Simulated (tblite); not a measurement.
# C7H14P: the cost of one run

Programs: tblite 0.8.0 and PySCF 2.14.0, with density-fitted response routines of our own. Each step states its level of theory. These are calculated values for one molecule, in the gas phase or a continuum, unless marked as measured. Atoms count from 0, in the outputs and in this text.

### 1 Starting geometry

22 atoms, charge 1, multiplicity 1; geometry from: force field or distance geometry start.

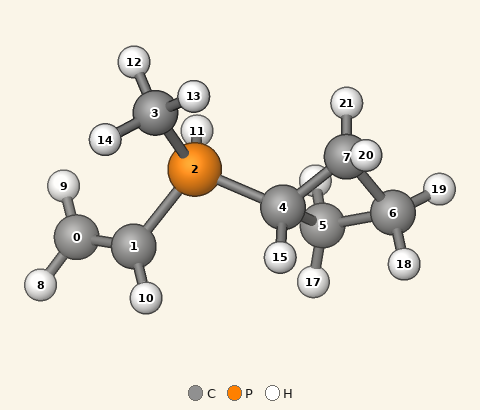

As it starts; carbon grey, phosphorus orange, hydrogen white, atoms numbered.

### 2 Relaxing the molecule with GFN2-xTB

What the job is given:

```
{"job": {"kind": "relax", "xc": "GFN2-xTB", "basis": "xTB"}, "charge": 1, "multiplicity": 1}
C     -2.706700    -1.774700    -0.102200
C     -1.661900    -1.287300     0.533100
P     -0.860700     0.172000    -0.153300
C     -1.774800     1.605200     0.421900
C      0.847200     0.079900     0.329800
C      1.624100    -0.803200    -0.652800
C      2.825600     0.060100    -0.251700
C      1.790900     1.179600    -0.069800
H     -3.172500    -2.662600     0.338000
H     -3.125900    -1.339300    -1.000200
H     -1.254400    -1.725600     1.441800
H     -0.956600     0.061700    -1.555200
H     -2.341200     2.029200    -0.425100
H     -1.158100     2.403900     0.825900
H     -2.571800     1.319300     1.175900
H      0.978900    -0.307000     1.366300
H      1.335200    -0.582200    -1.694200
H      1.670200    -1.862600    -0.369900
H      3.211200    -0.327800     0.735700
H      3.568500     0.243800    -1.026300
H      2.123900     1.849300     0.749900
H      1.598300     1.687800    -1.019100
```

The run is started by

```bash
$ OMP_NUM_THREADS=1 python probes_run.py task.json out
```

This one command runs all jobs of the session in turn.

Q: Estimate the wall time and peak memory of this first job on 1 thread of Arm Neoverse V2, shared host.

About 1.1 s, with a peak of 0.18 GiB.
